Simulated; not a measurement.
# Ta2AlN3: what a guessed cell relaxes into, part 2 of 3

The task: take a trial cell of Ta2AlN3 to zero force and stress.

DFT PBE, scalar-relativistic, plane waves, PAW. The steps go on from the part before.

## Step 4: A loose first relaxation

Contents of input.yaml:

```yaml
crystal:
  lattice:
    - [3.15401971, 0.0, 0.0]
    - [-1.57700986, 2.7314612, 0.0]
    - [0.0, 0.0, 9.28492716]
  atoms:
    - { symbol: Ta, position: [0.33333333, 0.66666667, 0.33333333] }
    - { symbol: Ta, position: [0.33333333, 0.66666667, 0.66666667] }
    - { symbol: Al, position: [0.33333333, 0.66666667, 0.0] }
    - { symbol: "N", position: [0.0, 0.0, 0.83333333] }
    - { symbol: "N", position: [0.0, 0.0, 0.16666667] }
    - { symbol: "N", position: [0.0, 0.0, 0.5] }
basis:
  ecutwfc: 420
kpoints:
  mp_grid: { grid: [6, 6, 2] }
hamiltonian:
  xc: pbe
scf:
  occupations: { method: gaussian, width: 0.1 }
  lower_state_search: "off"
output:
  forces: true
  stress: true
  eigenvalues: true
relax:
  adjacent_minimum: "off"
  f_tol: 0.04
  max_steps: 70
  cell: { stress_tol: 0.4 }
```

Command:

```bash
> dft run input.yaml --threads 1 --pin off --max-ram 2560MiB --backend cpu --events-out ev --progress --plain --runs-dir out
```

The log of the run:

```text
Warning: RAYON_NUM_THREADS=1 ignored (pool sized by the plan → 1); use --threads N
Engine: dft, x86_64-unknown-linux-gnu
Pseudopotentials: kind: paw
Pseudopotential: Ta, paw, valence charge 13, recommended cutoff 420 eV (normal), Ta.paw
Pseudopotential: Al, paw, valence charge 3, recommended cutoff 420 eV (normal), Al.paw
Pseudopotential: N, paw, valence charge 5, recommended cutoff 420 eV (normal), N.paw
Functional definition: PBE
  parameter kappa = 0.804
  parameter beta = 0.06672455060314922
  exchange = pbe_x(kappa = kappa, mu = beta*pi^2/3)
  correlation = pbe_c(beta = beta)
Crystal: 6 atoms, lattice volume = 79.990 Å³
Basis set: ecut = 420 eV, 1543 PW (Γ), exchange–correlation on 48×48×128 points (8 copies of the dense FFT grid, shifted against one another)
Bands: 28, of which v1, the nominal top of the filled ones, is band 22 counted from 1 (21 counted from 0)
Symmetry: 12 space group operations
Space group: P-6m2 (ITA 187), of the structure as read, at distance tolerance 4.3e-5 Å
k-points: 14 of 72 (time reversal used)
Non-local potential: Ta, projectors of the file, l = 0: 3, l = 1: 2, l = 2: 2, l = 3: 1
Non-local potential: Al, projectors of the file, l = 0: 2, l = 1: 2, l = 2: 1
Non-local potential: N, projectors of the file, l = 0: 2, l = 1: 2, l = 2: 1
PAW form: soft (Blöchl's): semilocal exchange-correlation on the pseudo side does not see the compensation charge
PAW one-centre angular grid: Ta, 590 points (default); XC on 64 Gauss nodes
PAW one-centre angular grid: Al, 110 points (default); XC on 64 Gauss nodes
PAW one-centre angular grid: N, 110 points (default); XC on 64 Gauss nodes
Initial density: superposition of atomic densities (neutral atoms: chi_scale 0, normalization atom), corrected by the library's trained network
Initial wavefunctions: pseudopotential atomic-orbital guess
Functional: x = pbe(κ = 0.804, μ = 0.2195149727645171), c = pbe(β = 0.06672455060314922)
SCF iter   1: F=—  HF=-21556.542847 eV  |F-HF|=—  |Δ(HF+E_count)|=         —  Δρ=7.50e-3  dr2=1.77e-1  ethr=1.77e-3  ⟨swp⟩=4.9  Hψ=1694  notcnv=0
preconditioner: auto → Resta (q_TF=auto, 2.470 Å⁻¹)  ε∞=7.9  [insulator: Δε(μ)=0.293 eV  Ē_g=8.348 eV  σ=0.100 eV  W_gap=0.68  n_scr=24 (ndim 8)  ℏωp=22.0 eV  f_vac=0.000  D(μ)=0.93/eV (n_scr^D=4)  ε∞_Penn≈7.9]
SCF iter   2: F=—  HF=-21556.523928 eV  |F-HF|=—  |Δ(HF+E_count)|=   1.89e-2  Δρ=3.97e-3  dr2=3.70e-2  ethr=4.02e-4  ⟨swp⟩=1.0  Hψ=504  notcnv=0  defer=1
SCF iter   3: F=—  HF=-21556.519539 eV  |F-HF|=—  |Δ(HF+E_count)|=   4.39e-3  Δρ=7.04e-4  dr2=5.52e-4  ethr=8.41e-5  ⟨swp⟩=2.0  Hψ=475  notcnv=0  defer=1
SCF iter   4: F=—  HF=-21556.519498 eV  |F-HF|=—  |Δ(HF+E_count)|=   4.08e-5  Δρ=2.70e-4  dr2=7.34e-5  ethr=1.25e-6  ⟨swp⟩=2.0  Hψ=511  notcnv=0  defer=1
SCF iter   5: F=—  HF=-21556.519502 eV  |F-HF|=—  |Δ(HF+E_count)|=   4.75e-6  Δρ=5.98e-5  dr2=2.98e-6  ethr=1.67e-7  ⟨swp⟩=2.0  Hψ=555  notcnv=0  defer=2
SCF iter   6: F=—  HF=-21556.519503 eV  |F-HF|=—  |Δ(HF+E_count)|=   4.37e-7  Δρ=1.48e-5  dr2=3.39e-7  ethr=6.77e-9  ⟨swp⟩=2.1  Hψ=514  notcnv=0  defer=2
SCF iter   7: F=-21556.519503 eV  HF=-21556.519503 eV  |F-HF|=6.18e-10  |Δ(HF+E_count)|=   4.75e-8  Δρ=3.60e-6  dr2=1.14e-8  ethr=2.27e-10  ⟨swp⟩=8.6  Hψ=1550  notcnv=0
SCF 1 converged in 7 iterations: F = -21556.519503 eV  dr2 = 1.14e-8
relax step   1: F+E_penalty+E_count = -21556.51950292 eV  Δ(F+E_penalty+E_count) = +0.000e0 eV  max|allowed force component| = 5.511e-1 eV/Å  Δτ_max = 0.0000 Å  P = -41.680 GPa  Ω = 79.990 Å³  (7 SCF iters, dr2 threshold 1.00e-7 eV, accepted)
Crystal: 6 atoms, lattice volume = 71.236 Å³
Basis set: ecut = 420 eV, 1385 PW (Γ), exchange–correlation on 48×48×128 points (8 copies of the dense FFT grid, shifted against one another)
Initial density: handed on by an earlier stage of this run
Initial wavefunctions: those handed on with the density
iter 1 solved again at ethr=1.00e-3 eV; its pass at ethr=3.10e-3 eV (dr2=4.40e-1 eV) is discarded
SCF iter   1: F=—  HF=-21558.638944 eV  |F-HF|=—  |Δ(HF+E_count)|=         —  Δρ=1.32e-2  dr2=4.37e-1  ethr=1.00e-3  ⟨swp⟩=1.1  Hψ=2252  notcnv=0
preconditioner: auto → Kerker (q_TF=auto, 2.518 Å⁻¹)  [metal: Δε(μ)=0.039 eV  Ē_g=9.262 eV  σ=0.100 eV  W_gap=0.22  n_scr=24 (ndim 8)  ℏωp=23.3 eV  f_vac=0.000  D(μ)=1.22/eV (n_scr^D=4)]
SCF iter   2: F=—  HF=-21558.592291 eV  |F-HF|=—  |Δ(HF+E_count)|=   4.67e-2  Δρ=6.21e-3  dr2=2.01e-1  ethr=9.94e-4  ⟨swp⟩=2.0  Hψ=440  notcnv=0
SCF iter   3: F=—  HF=-21558.568553 eV  |F-HF|=—  |Δ(HF+E_count)|=   2.37e-2  Δρ=3.65e-3  dr2=3.60e-2  ethr=4.58e-4  ⟨swp⟩=2.0  Hψ=461  notcnv=0
SCF iter   4: F=—  HF=-21558.563355 eV  |F-HF|=—  |Δ(HF+E_count)|=   5.20e-3  Δρ=1.26e-3  dr2=3.13e-3  ethr=8.17e-5  ⟨swp⟩=1.9  Hψ=518  notcnv=0
SCF iter   5: F=—  HF=-21558.562920 eV  |F-HF|=—  |Δ(HF+E_count)|=   4.35e-4  Δρ=4.44e-4  dr2=4.35e-4  ethr=7.11e-6  ⟨swp⟩=2.1  Hψ=592  notcnv=0
SCF iter   6: F=—  HF=-21558.562877 eV  |F-HF|=—  |Δ(HF+E_count)|=   4.31e-5  Δρ=2.18e-4  dr2=4.04e-5  ethr=9.88e-7  ⟨swp⟩=2.0  Hψ=519  notcnv=0
SCF iter   7: F=—  HF=-21558.562869 eV  |F-HF|=—  |Δ(HF+E_count)|=   7.94e-6  Δρ=6.80e-5  dr2=5.68e-6  ethr=9.18e-8  ⟨swp⟩=2.0  Hψ=584  notcnv=0
SCF iter   8: F=-21558.562868 eV  HF=-21558.562868 eV  |F-HF|=6.86e-8  |Δ(HF+E_count)|=   7.15e-7  Δρ=1.53e-5  dr2=1.83e-7  ethr=1.36e-9  ⟨swp⟩=6.6  Hψ=1892  notcnv=0
SCF 2 converged in 8 iterations: F = -21558.562868 eV  dr2 = 1.83e-7
relax step   2: F+E_penalty+E_count = -21558.56286825 eV  Δ(F+E_penalty+E_count) = -2.043e0 eV  max|allowed force component| = 6.287e-1 eV/Å  Δτ_max = 0.0162 Å  P = -27.332 GPa  Ω = 71.236 Å³  energy of the carried Pulay correction = +2.176e-2 eV  (8 SCF iters, dr2 threshold 6.00e-7 eV, accepted)
Crystal: 6 atoms, lattice volume = 63.000 Å³
Basis set: ecut = 420 eV, 1193 PW (Γ), exchange–correlation on 48×48×128 points (8 copies of the dense FFT grid, shifted against one another)
iter 1 solved again at ethr=9.26e-4 eV; its pass at ethr=3.10e-3 eV (dr2=4.07e-1 eV) is discarded
SCF iter   1: F=—  HF=-21559.654660 eV  |F-HF|=—  |Δ(HF+E_count)|=         —  Δρ=1.79e-2  dr2=4.03e-1  ethr=9.26e-4  ⟨swp⟩=1.0  Hψ=2279  notcnv=0
preconditioner: auto → none  [insulator: Δε(μ)=0.431 eV  Ē_g=10.251 eV  σ=0.100 eV  W_gap=0.67  n_scr=12 (ndim 8)  ℏωp=24.8 eV  f_vac=0.000  D(μ)=0.89/eV (n_scr^D=4)  ε∞_Penn≈6.8]
SCF iter   2: F=—  HF=-21559.570284 eV  |F-HF|=—  |Δ(HF+E_count)|=   8.44e-2  Δρ=6.25e-3  dr2=4.38e-2  ethr=9.16e-4  ⟨swp⟩=3.1  Hψ=666  notcnv=0
SCF iter   3: F=—  HF=-21559.563007 eV  |F-HF|=—  |Δ(HF+E_count)|=   7.28e-3  Δρ=3.01e-3  dr2=3.75e-3  ethr=9.96e-5  ⟨swp⟩=2.1  Hψ=577  notcnv=0  defer=1
SCF iter   4: F=—  HF=-21559.562960 eV  |F-HF|=—  |Δ(HF+E_count)|=   4.71e-5  Δρ=1.01e-3  dr2=5.43e-4  ethr=8.52e-6  ⟨swp⟩=2.4  Hψ=514  notcnv=0  defer=1
SCF iter   5: F=—  HF=-21559.562909 eV  |F-HF|=—  |Δ(HF+E_count)|=   5.04e-5  Δρ=1.44e-4  dr2=7.98e-6  ethr=1.24e-6  ⟨swp⟩=2.1  Hψ=535  notcnv=0  defer=1
SCF iter   6: F=-21559.562912 eV  HF=-21559.562912 eV  |F-HF|=1.14e-7  |Δ(HF+E_count)|=   2.62e-6  Δρ=3.43e-5  dr2=2.60e-7  ethr=1.36e-9  ⟨swp⟩=9.8  Hψ=1982  notcnv=0
SCF 3 converged in 6 iterations: F = -21559.562912 eV  dr2 = 2.60e-7
relax step   3: F+E_penalty+E_count = -21559.56291210 eV  Δ(F+E_penalty+E_count) = -1.000e0 eV  max|allowed force component| = 8.261e-1 eV/Å  Δτ_max = 0.0770 Å  P = -2.119 GPa  Ω = 63.000 Å³  energy of the carried Pulay correction = +4.468e-2 eV  (6 SCF iters, dr2 threshold 6.00e-7 eV, accepted)
[... 12 lines left out ...]
relax step   4: F+E_penalty+E_count = -21559.59683335 eV  Δ(F+E_penalty+E_count) = -3.392e-2 eV  max|allowed force component| = 2.803e-1 eV/Å  Δτ_max = 0.0661 Å  P = +2.295 GPa  Ω = 61.686 Å³  energy of the carried Pulay correction = +4.858e-2 eV  (6 SCF iters, dr2 threshold 6.00e-7 eV, accepted)
[... 12 lines left out ...]
relax step   5: F+E_penalty+E_count = -21559.60482704 eV  Δ(F+E_penalty+E_count) = -7.994e-3 eV  max|allowed force component| = 5.846e-2 eV/Å  Δτ_max = 0.0173 Å  P = -0.126 GPa  Ω = 62.295 Å³  energy of the carried Pulay correction = +4.676e-2 eV  (6 SCF iters, dr2 threshold 6.00e-7 eV, accepted)
[... 12 lines left out ...]
relax step   6: F+E_penalty+E_count = -21559.60519898 eV  Δ(F+E_penalty+E_count) = -3.719e-4 eV  max|allowed force component| = 2.045e-2 eV/Å  Δτ_max = 0.0027 Å  P = -0.011 GPa  Ω = 62.266 Å³  energy of the carried Pulay correction = +4.685e-2 eV  (6 SCF iters, dr2 threshold 6.00e-7 eV, accepted)
[... 13 lines left out ...]
relax step   7: F+E_penalty+E_count = -21559.60530516 eV  Δ(F+E_penalty+E_count) = -1.062e-4 eV  max|allowed force component| = 1.172e-3 eV/Å  Δτ_max = 0.0008 Å  P = +0.006 GPa  Ω = 62.265 Å³  energy of the carried Pulay correction = +4.685e-2 eV  (6 SCF iters, dr2 threshold 5.29e-7 eV, accepted)
[... 11 lines left out ...]
relax step   8: F+E_penalty+E_count = -21559.59120206 eV  Δ(F+E_penalty+E_count) = +1.410e-2 eV  max|allowed force component| = 1.426e-3 eV/Å  Δτ_max = 0.0000 Å  P = -0.460 GPa  Ω = 62.265 Å³  stress off target by 4.69e-1 GPa  SCF on the basis re-selected at this cell (its energy is not comparable with the rows above)  (6 SCF iters)
[... 14 lines left out ...]
relax step   9: F+E_penalty+E_count = -21559.59162857 eV  Δ(F+E_penalty+E_count) = -4.265e-4 eV  max|allowed force component| = 1.695e-3 eV/Å  Δτ_max = 0.0005 Å  P = +0.001 GPa  Ω = 62.167 Å³  energy of the carried Pulay correction = +2.852e-4 eV  (6 SCF iters, dr2 threshold 5.50e-7 eV, accepted)
iter 1 solved again at ethr=2.25e-8 eV; its pass at ethr=3.10e-3 eV (dr2=9.91e-6 eV) is discarded
SCF iter   1: F=—  HF=-21559.591269 eV  |F-HF|=—  |Δ(HF+E_count)|=         —  Δρ=1.12e-5  dr2=1.24e-8  ethr=2.25e-8  ⟨swp⟩=3.7  Hψ=2859  notcnv=0
preconditioner: auto → none  [insulator: Δε(μ)=0.339 eV  Ē_g=10.305 eV  σ=0.100 eV  W_gap=0.67  n_scr=12 (ndim 8)  ℏωp=24.9 eV  f_vac=0.000  D(μ)=0.88/eV (n_scr^D=4)  ε∞_Penn≈6.8]
SCF iter   2: F=—  HF=-21559.591314 eV  |F-HF|=—  |Δ(HF+E_count)|=   4.51e-5  Δρ=5.71e-6  dr2=5.02e-9  ethr=2.82e-11  ⟨swp⟩=2.9  Hψ=738  notcnv=0
iter 3 did not close the SCF: its close was put off for the readings that it lacked (scf_convergence_deferred on its scf_iter line)
SCF iter   3: F=-21559.591314 eV  HF=-21559.591314 eV  |F-HF|=8.84e-10  |Δ(HF+E_count)|=   6.55e-9  Δρ=2.36e-6  dr2=1.15e-9  ethr=1.14e-11  ⟨swp⟩=2.0  Hψ=583  notcnv=0
iter 4 did not close the SCF: its close was put off for the readings that it lacked (scf_convergence_deferred on its scf_iter line)
SCF iter   4: F=-21559.591314 eV  HF=-21559.591314 eV  |F-HF|=7.28e-12  |Δ(HF+E_count)|=   1.47e-9  Δρ=4.91e-7  dr2=7.75e-11  ethr=2.62e-12  ⟨swp⟩=2.0  Hψ=532  notcnv=0
iter 5 did not close the SCF: its close was put off for the readings that it lacked (scf_convergence_deferred on its scf_iter line)
SCF iter   5: F=-21559.591314 eV  HF=-21559.591314 eV  |F-HF|=3.64e-12  |Δ(HF+E_count)|=  3.64e-11  Δρ=1.15e-7  dr2=1.21e-11  ethr=1.00e-12  ⟨swp⟩=1.3  Hψ=397  notcnv=0
SCF iter   6: F=-21559.591314 eV  HF=-21559.591314 eV  |F-HF|=1.46e-11  |Δ(HF+E_count)|=  3.64e-12  Δρ=3.26e-8  dr2=4.36e-13  ethr=1.00e-12  ⟨swp⟩=1.8  Hψ=896  notcnv=0
SCF 10 converged in 6 iterations: F = -21559.591314 eV  dr2 = 4.36e-13
relax step  10: F+E_penalty+E_count = -21559.59131414 eV  Δ(F+E_penalty+E_count) = +3.144e-4 eV  max|allowed force component| = 1.684e-3 eV/Å  Δτ_max = 0.0000 Å  P = -0.005 GPa  Ω = 62.167 Å³  stress off target by 9.36e-3 GPa  SCF on the basis re-selected at this cell (its energy is not comparable with the rows above)  (6 SCF iters)
basis re-selected at this cell: Δ(F+E_penalty+E_count) = +3.144e-4 eV, ΔP = -0.006 GPa vs the last step (what re-selecting the basis moved, of the pressure what is left beyond the Pulay correction that the steps carried, after the strain that the cell walked since its last selection, with what the two solves' SCF thresholds leave and, on support functions, any second-order correction that the steps lacked; it is no measure of the basis error at this ecutwfc). This SCF's stress stands 9.36e-3 GPa from its target on what of the cell is left free (relax.cell.stress_tol is 4.00e-1 GPa) and its largest allowed force component is 1.68e-3 eV/Å (relax.f_tol is 4.00e-2 eV/Å): within both
SCF converged after 6 iterations
Free energy (F): -21559.591314 eV
Harris-Foulkes:  -21559.591314 eV  (|F-HF|=1.46e-11)
Internal energy: -21559.586904 eV  (E = F + TS)
E sigma→0 (E₀):  -21559.589109 eV
Entropy (-TS):   -0.004410 eV (-0.735 meV/atom)
Fermi energy:    17.852774 eV
--- Per-component energies (eV) ---
  E_band       = -122.502503
  E_kinetic    = 1156.807035
  E_local      = -2164.654174  (includes V_loc(G=0)·N_el)
  E_nonlocal   = 173.773148
  E_hartree    = 835.995716
  E_xc         = -661.638051
  E_vxc        = -672.738820  (∫ρ·V_xc dr)
  E_paw        = -17642.668116  (= ΣΔE_a)
  E_vpaw       = -287.681619  (= ΣTr[D̂ρ^β])
  E_aug_tail   = 0.000512  (compensation charges beyond the density's cutoff)
  E_ewald      = -3257.202974
  E_smearing   = -0.004410  (= −TS)
  E_closure    = -0.000000  (closes the sum)
  Σ components = -21559.591314   (vs F -21559.591314, Δ=0.00e0)
--- Forces (eV/Å), atoms counted from 1 ---
  atom   1  Ta    -0.00000000    -0.00000000    -0.00168397
  atom   2  Ta    -0.00000000    -0.00000000     0.00168397
  atom   3  Al    -0.00000000    -0.00000000     0.00000000
  atom   4  N     -0.00000000    -0.00000000    -0.00056561
  atom   5  N     -0.00000000    -0.00000000     0.00056561
  atom   6  N     -0.00000000    -0.00000000     0.00000000
  max |Σ_I F_I| component: 1.26e-15 eV/Å
--- Stress (GPa, compression-positive) ---
       -0.002546       0.000000       0.000000
        0.000000      -0.002546       0.000000
        0.000000       0.000000      -0.009362
  P = ⅓ Tr σ = -0.0048 GPa (-0.048 kbar)
--- Band table (eV; the first three rows and the last of 14) ---
  k-point 0: bands = ["-50.8503", "-50.8259", "-17.9294", "-17.4771", "-16.9025", "-16.9025", "-16.8635", "-16.8635", "-0.5110", "1.2822", "1.3836", "9.1995", "9.3860", "13.3246", "13.3246", "14.2178", "14.2178", "14.4369", "14.4369", "14.5958", "14.8124", "18.3885", "18.3885", "18.7800", "19.3277", "19.6823", "19.6823", "21.5006"]
  k-point 1: bands = ["-50.8503", "-50.8259", "-17.9280", "-17.4787", "-16.9025", "-16.9025", "-16.8635", "-16.8635", "-0.1522", "0.2308", "2.1974", "7.9526", "11.6946", "12.2367", "13.3621", "13.3621", "14.0522", "14.0522", "14.5770", "14.5770", "16.5461", "17.9799", "18.2255", "18.2255", "20.0327", "20.0467", "20.0467", "20.4473"]
  k-point 2: bands = ["-50.8307", "-50.8066", "-17.8701", "-17.4329", "-17.1774", "-17.1246", "-16.9623", "-16.9210", "-0.0290", "1.5193", "1.6038", "9.3831", "10.0274", "12.0077", "12.9709", "13.1998", "13.3945", "13.8342", "14.3555", "14.5867", "14.9925", "16.9196", "18.4001", "18.9002", "19.9732", "20.1584", "20.8351", "21.2274"]
  k-point 13: bands = ["-50.7615", "-50.7385", "-17.6754", "-17.6548", "-17.5968", "-17.5827", "-17.5209", "-17.2731", "1.9422", "2.0892", "2.9312", "9.9118", "10.0495", "10.1000", "10.3902", "10.8300", "11.8420", "12.0341", "12.9976", "13.6704", "17.1077", "17.5459", "18.1429", "19.8418", "21.2953", "21.3171", "22.5371", "22.5683"]
--- Relaxed structure (8 steps of the walk, 8 accepted, 2 SCFs on fresh bases) ---
  F+E_penalty+E_count = -21559.59131414 eV   max|allowed force component| = 1.684e-3 eV/Å   (the final SCF, on the basis selected at the relaxed cell)
  cell:  # Å, volume = 62.1666 Å³
    - [2.928588653244768, 2.6804231642878567e-9, 0.0]
    - [-1.4642943289436985, 2.536232169604614, 0.0]
    - [0.0, 0.0, 8.369691754300055]
  atoms:
    - { symbol: Ta, position: [0.3333333333333333, 0.6666666666666667, 0.32717596941440863] }
    - { symbol: Ta, position: [0.3333333333333333, 0.6666666666666667, 0.6728240305855915] }
    - { symbol: Al, position: [0.3333333333333333, 0.6666666666666667, -3.1138701935650708e-19] }
    - { symbol: N, position: [-1.8503717008154225e-17, 1.8503717008154225e-17, 0.8462285631826904] }
    - { symbol: N, position: [-1.8503717008154225e-17, 1.8503717008154225e-17, 0.15377143681730962] }
    - { symbol: N, position: [-1.8503717008154225e-17, 1.8503717008154225e-17, 0.5] }
```

Wall time 14 s (1 thread of Intel Xeon 6975P-C (Granite Rapids), shared host); peak memory 0.37 GiB.

Relaxation path:

| step | E - E(step 1) (eV/cell) | largest force component (eV/Å) | pressure (GPa) | volume (Å³) |
| --- | --- | --- | --- | --- |
| 1 | 0.0000 | 0.5511 | -41.68 | 79.99 |
| 2 | -2.0434 | 0.6287 | -27.33 | 71.24 |
| 3 | -3.0434 | 0.8261 | -2.12 | 63.00 |
| 4 | -3.0773 | 0.2803 | 2.30 | 61.69 |
| 5 | -3.0853 | 0.0585 | -0.13 | 62.29 |
| 6 | -3.0857 | 0.0204 | -0.01 | 62.27 |
| 7 | -3.0858 | 0.0012 | 0.01 | 62.26 |
| 8 | -3.0717 | 0.0014 | -0.46 | 62.26 |
| 9 | -3.0721 | 0.0017 | 0.00 | 62.17 |
| 10 | -3.0718 | 0.0017 | 0.00 | 62.17 |

Step 1 is the start. Steps 8, 10 each repeat the geometry before them on a plane-wave basis chosen anew, so the energy can jump there without any move.

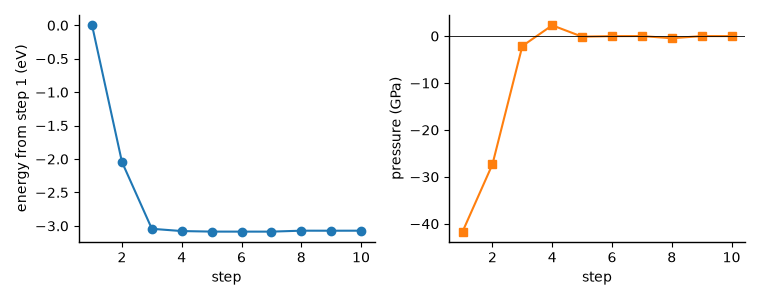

Energy and pressure along the relaxation.

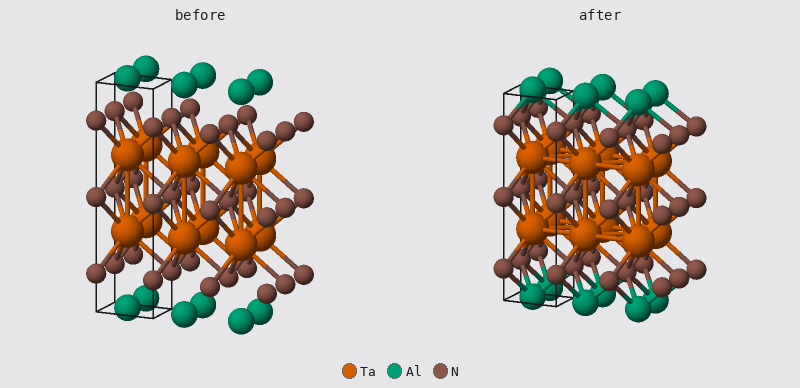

The structure before (left) and after (right) the relaxation, drawn at the same scale.

|  | before | after | change |
| --- | --- | --- | --- |
| a (Å) | 3.154 | 2.929 | -7.1 % |
| b (Å) | 3.154 | 2.929 | -7.1 % |
| c (Å) | 9.285 | 8.370 | -9.9 % |
| volume (Å³/atom) | 13.33 | 10.36 | -22.3 % |
| shortest distance (Å) | 2.390 | 2.125 | -11.1 % |
| space group (0.01 Å) | P-6m2 | P-6m2 | same |

The run keeps the 12 symmetry operations of the start, so it could not have lowered the symmetry.

## Step 5: Spin check on a coarse mesh

Contents of input.yaml:

```yaml
crystal:
  lattice:
    - [2.9285886532, 0.0, 0.0]
    - [-1.4642943266, 2.5362321709, 0.0]
    - [0.0, 0.0, 8.3696917543]
  atoms:
    - { symbol: Ta, position: [0.3333333333, 0.6666666667, 0.3271759694], spin: 1.0 }
    - { symbol: Ta, position: [0.3333333333, 0.6666666667, 0.6728240306], spin: 1.0 }
    - { symbol: Al, position: [0.3333333333, 0.6666666667, 0.0] }
    - { symbol: "N", position: [0.0, 0.0, 0.8462285632] }
    - { symbol: "N", position: [0.0, 0.0, 0.1537714368] }
    - { symbol: "N", position: [0.0, 0.0, 0.5] }
basis:
  ecutwfc: 420
kpoints:
  mp_grid: { grid: [6, 6, 2] }
hamiltonian:
  xc: pbe
scf:
  occupations: { method: gaussian, width: 0.1 }
  lower_state_search: "off"
output:
  forces: true
  stress: true
  eigenvalues: true
  populations: true
magnetization:
  spin_polarized: true
```

Command:

```bash
> dft run input.yaml --threads 1 --pin off --max-ram 2560MiB --backend cpu --events-out ev --progress --plain --runs-dir out
```

The log of the run (excerpt; [...] marks lines left out):

```text
[...]
SCF converged after 18 iterations
Magnetization: 0.0000 μB (22.0000 up, 22.0000 down)
Absolute magnetization: 0.0000 μB (∫|ρ↑−ρ↓|, with the PAW one-centre terms)
Spin contamination: 0.0000 ħ² per cell (⟨S²⟩ above its minimum at these occupations)
[...]
        0.000000       0.000000      -0.009363
  P = ⅓ Tr σ = -0.0048 GPa (-0.048 kbar)
--- Band table (eV; the first three rows and the last of 28) ---
[...]
--- Löwdin populations: 6 sites ---
  site symbol       q [e]    m [muB]
     0     Ta     12.1985     0.0000
     1     Ta     12.1985     0.0000
     2     Al      2.0847     0.0000
     3      N      5.7963    -0.0000
     4      N      5.7963    -0.0000
     5      N      5.6690     0.0000
  spilling = 0.005838 (of n_electrons = 44.000000)
```

Run time: 5 s. Hardware: 1 thread of Intel Xeon 6975P-C (Granite Rapids), shared host; peak memory 0.35 GiB.

By site:

| atom | Löwdin electrons |
| --- | --- |
| Ta1 | 12.20 |
| Ta2 | 12.20 |
| Al3 | 2.08 |
| N4 | 5.80 |
| N5 | 5.80 |
| N6 | 5.67 |

The Löwdin counts miss 0.26 of the 44 electrons, which the atomic orbitals do not span, so they are no charges.

The same cell is solved with trial moments on Ta. The largest site moment that stays is 0.00 μB and the cell's total 0.00 μB. The workflow keeps spin only above 0.25 μB on a site, so the next run goes without spin.

(Continued in part 3 of 3.)
